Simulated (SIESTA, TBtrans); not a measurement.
# two Ag(100) faces with their outer planes 2.6 Å apart: electron transport, first of a series, part 4 of 4

Aim: the trend of the conductance over a series that starts from two Ag(100) faces with their outer planes 2.6 Å apart. The current runs along the third cell vector; the first and last atoms are layers of the leads.

SIESTA 5.4.2 and TBtrans 5.4.2; PBEsol, numerical atomic orbitals (DZP), PseudoDojo norm-conserving files converted to PSML; Green functions with half-infinite leads (the session's first sound run).

So far, transmission at the Fermi level: step 4 (T(E) at 0 V, case gap 2.6 Å) 0.810; step 6 (another cell, case gap 3.1 Å) 0.627; step 8 (another cell, case gap 3.6 Å) 0.430; step 10 (another cell, case gap 4.1 Å) 0.265; step 12 (another cell, case gap 4.6 Å) 0.141.

## Step 14: T(E) at 0 V, case gap 5.2 Å

This step: PBEsol, numerical atomic orbitals (DZP), PseudoDojo norm-conserving files converted to PSML; Hamiltonian of the periodic cell between leads' self-energies (TBtrans 5.4.2).

TBT.fdf

```
TS.Voltage 0 eV
TBT.HS DEV.TSHS
%block TBT.k
  18 0 0 0.0
  0 18 0 0.0
  0 0 1 0.0
%endblock TBT.k
%block TBT.Contour.line
  from -1.02 eV to 1.02 eV
  delta 0.04 eV
  method mid-rule
%endblock TBT.Contour.line
TBT.T.Bulk true
TBT.DOS.Gf true
TBT.T.Eig 0
TBT.Elecs.Eta 0.0001 eV
%include DEV.fdf
```

On the command line:

```console
$ OMP_NUM_THREADS=1 mpirun -n 4 tbtrans TBT.fdf > s5.tbt0.out
```

The program printed:

```text
[set-up: chosen lines alone; mixer, timer, moment and ruler lines and repeats of a warning are left out throughout]
                           *  WELCOME TO TBtrans  *
reinit: Reading from file TBT.fdf
reinit: System Label: DEV
tbt: Number of transport k-points = 164
tbt: Electronic temperature (reference)             =  300.0000 K
tbt: No applied bias
tbt:           >> Electrodes <<
tbt: >> Left
tbt:   Chemical shift                               =    0.000000 eV
tbt:   Electronic temperature                       =  300.000000 K
[...]
tbt:   Chemical shift                               =    0.000000 eV
tbt:   Electronic temperature                       =  300.000000 K
tbt:   Electrode self-energy imaginary Eta          =  0.1000E-03 eV
ts:              >> TBtrans contour <<
 Left principal cell is perfect!
 Right principal cell is perfect!
Region (4): [A]-device
  [ 5 -- 8 ]
  [ 1 -- 4 ]
  [ 5 -- 6 ]
  [ 9 -- 12 ]
  [ 7 -- 8 ]
Region (4): [TRI] device region
tbt: [memory] sum of electrode and sparse: 4.343 MB
tbt: Estimated file size of DEV.TBT.nc: 7.379 MB
[...]
Currents (ensure entire Fermi function window):
Left -> Right, V [V] / I [A]:  0.00000     V /  0.00000     A
Left -> Right, V [V] / P [W]:  0.00000     V /  0.00000     W
```

Run time: 2.8 min. Hardware: 4 MPI ranks of Arm Neoverse N1, shared host; peak memory 0.22 GiB.

One spin. Transmission against energy, zero at the Fermi level:

```
energy (eV)  transmission
     -1.000        0.0191
     -0.880        0.0210
     -0.760        0.0231
     -0.640        0.0254
     -0.520        0.0279
     -0.400        0.0306
     -0.280        0.0336
     -0.160        0.0369
     -0.040        0.0405
      0.000        0.0418
      0.040        0.0431
      0.160        0.0473
      0.280        0.0519
      0.400        0.0570
      0.520        0.0625
      0.640        0.0681
      0.760        0.0744
      0.880        0.0816
      1.000        0.0893
```

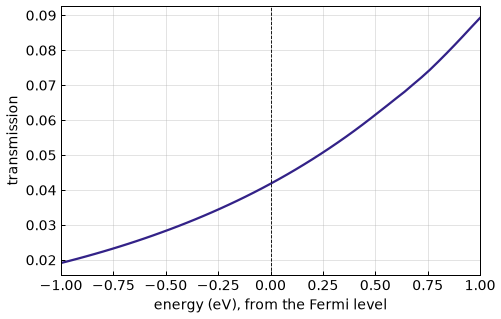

Transmission, plotted against energy.

The conductance is 0.0418 G0, 0.052 times that of the case gap 2.6 Å. The thermopower is negative, since T(E) rises through the Fermi level. By hand: Mott's formula S = −(π²k²T/3e) d ln T/dE has the factor 7.33 µV/K × eV at 300 K; T(−0.05 eV) = 0.04022 and T(+0.05 eV) = 0.04347 give a slope of 0.776 per eV and S ≈ -5.69 µV/K, against -5.69 from the full integral. Per area that is a resistance of 0.0266 Ω µm².

## Step 15: The series together

The runs compared:

| case | conductance (G₀) | thermopower (μV/K) |
| --- | --- | --- |
| gap 2.6 Å | 0.8100 | -0.9438 |
| gap 3.1 Å | 0.6268 | -1.335 |
| gap 3.6 Å | 0.4297 | -2.076 |
| gap 4.1 Å | 0.2654 | -3.172 |
| gap 4.6 Å | 0.1406 | -4.465 |
| gap 5.2 Å | 0.04184 | -5.691 |

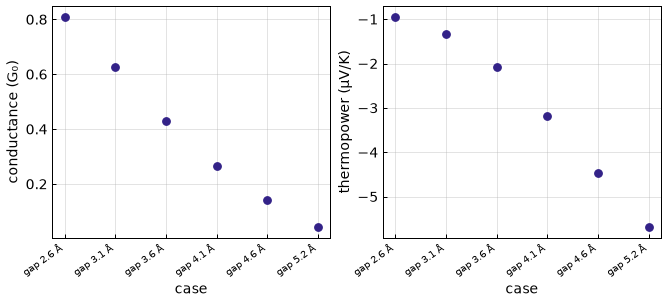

The series as plots.

The runs together. Table of transmission by energy, zero at the Fermi level:

```
energy (eV)  gap 2.6 Å  gap 3.1 Å  gap 3.6 Å  gap 4.1 Å  gap 4.6 Å  gap 5.2 Å
    -1.0000      0.688      0.503      0.314      0.167     0.0745     0.0191
    -0.7600      0.717      0.535      0.340      0.187     0.0870     0.0231
    -0.5200      0.748      0.566      0.368      0.210      0.102     0.0279
    -0.2400      0.782      0.598      0.401      0.239      0.121     0.0347
     0.0000      0.810      0.627      0.430      0.265      0.141     0.0418
     0.2400      0.837      0.654      0.459      0.294      0.162     0.0504
     0.4800      0.857      0.680      0.488      0.323      0.186     0.0606
     0.6000      0.869      0.692      0.500      0.335      0.198     0.0663
     0.7600      0.841      0.674      0.499      0.347      0.213     0.0744
     1.0000      0.868      0.701      0.526      0.373      0.238     0.0893
```

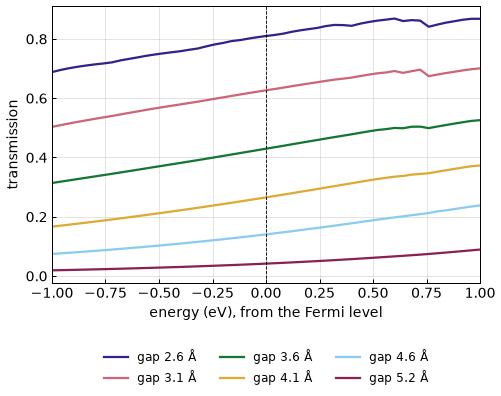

Transmission, plotted against energy.

## Step 16: Trend over the series

This step: conductance over a series of junctions (SIESTA post-processed).

The members are gathered to read the trend.

The conductance by gap:

```csv
gap (Å),"conductance (G0 = 2e²/h, a cell)"
2.60,0.810
3.10,0.627
3.60,0.430
4.10,0.265
4.60,0.141
5.20,0.0418
```

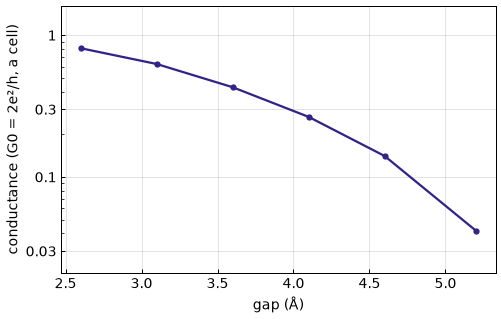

Conductance against gap.

## Step 17: Summary of results

| Quantity | Value |
| --- | --- |
| conductance, gap 2.6 Å | 0.810 G₀ |
| conductance, gap 5.2 Å | 0.0418 G₀ |

In words: The conductance goes from 0.810 to 0.0418 G0 as the gap goes from 2.6 to 5.2 Å, falling at every step. The slope over the last step, 2.02 per Å, answers to an apparent barrier (β/1.025)² of 3.9 eV; the slopes between members are 0.51, 0.75, 0.96, 1.3, 2.0 per Å, so the figure is rough. In the case gap 2.6 Å the junction passes 89 % of what the lead's channels allow, close to ballistic. The geometry stands as built, unrelaxed; at zero bias the first case bears forces up to 0.59 eV/Å on atoms away from the electrode layers. The transverse mesh and the energy step were not refined, so the conductance is not shown to be converged. Of the session's 22 records, 8 are not shown: repeated electrode runs and relaxations, cycles of the same form as earlier ones, some side tests of settings, or summaries that rest on unsound runs.

[Logs are printed without paths, hosts, clocks, repeated set-up lines and the standing remarks that a program may print on its own settings, such as how far it seeks lower states.]

[Hosts, paths, dates, database ids (printed as entryN), source tags and the programs' standing remarks are cut or masked in the printed files.]

[The hand estimate by Mott's formula is printed only where it lies within 25 % of the full integral.]
